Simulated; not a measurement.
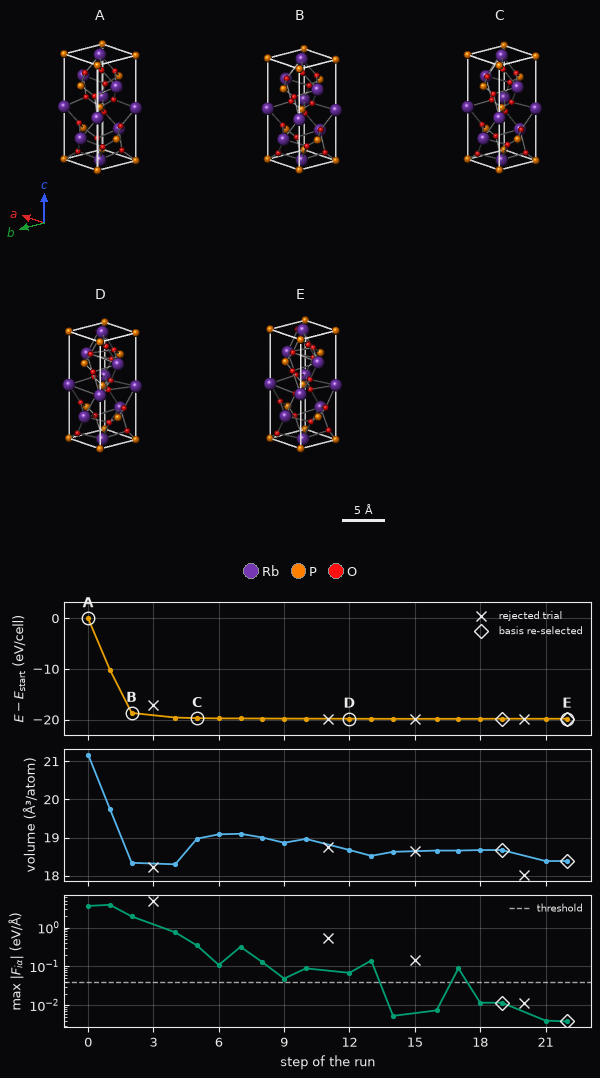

Frames of a relaxation of crystalline RbPO₄ (built on the scheelite type) (coarse preliminary run), marked on the history of the run. Style: ball-and-stick. Shown: the conventional cell (2 times the calculation's cell), from a free direction. Lengths and directions refer to the drawn axes.

Case: scheelite type (I4_1/a, No. 88).

These are results of DFT PBE, scalar-relativistic, plane waves, PAW, not measurements. Settings: plane-wave cutoff 420 eV; k-point mesh 4 × 4 × 4; occupations gaussian; smearing width 0.1 eV; collinear spin; cell and atoms relaxed; force threshold 0.04 eV/Å; at most 70 steps.

Q: What happens along the run?

A: The energy falls by 19.824 eV per cell of the calculation in 16 accepted moves (22 points after the start). Largest force component: 3.6 eV/Å at the start, 0.0038 eV/Å at the end. Pressure: −16.96 GPa at the start and −0.05 GPa at the end. The line search rejected the trial steps at points 3, 11, 15, 20 of the run. The SCF was repeated twice at an unchanged geometry on a basis and grid sized afresh for the cell, which shifted the energy by 25.7 meV per cell of the calculation at most. The largest moves relative to the cell, 0.85 Å, are those of O atoms. P and Rb stay in place. Cell: a = b 6.165 → 5.643 Å (−8.5 %), c 13.374 → 13.853 Å (+3.6 %). Volume −13.2 %. Among the contacts that change: O–Rb 4.466 → 3.397 Å, O–P 2.095 → 1.544 Å, O–Rb 2.914 → 3.306 Å, O–Rb 2.870 → 3.005 Å. New bonds form, among them: O–Rb (4.47 → 3.40 Å). Bond angles that change, for instance: Rb–O–P 132.0° → 157.0°, Rb–O–P 120.1° → 104.8°, Rb–O–Rb 103.7° → 90.0°. The space group stays I4_1/a (No. 88). The run took 12 min on 1 thread of Arm Neoverse V2, with other jobs on the host, peak memory 0.71 GiB. From step 0 to 2: O atoms move most (0.37 Å), volume −13.4 %, energy −18.681 eV per cell of the calculation. From step 2 to 5: O atoms move most (0.14 Å), volume +3.5 %, energy −1.027 eV per cell of the calculation. From step 5 to 12: O atoms move most (0.33 Å), volume −1.6 %, energy −0.117 eV per cell of the calculation. From step 12 to 22: O atoms move most (0.24 Å), volume −1.6 %, energy +1.8 meV per cell of the calculation.
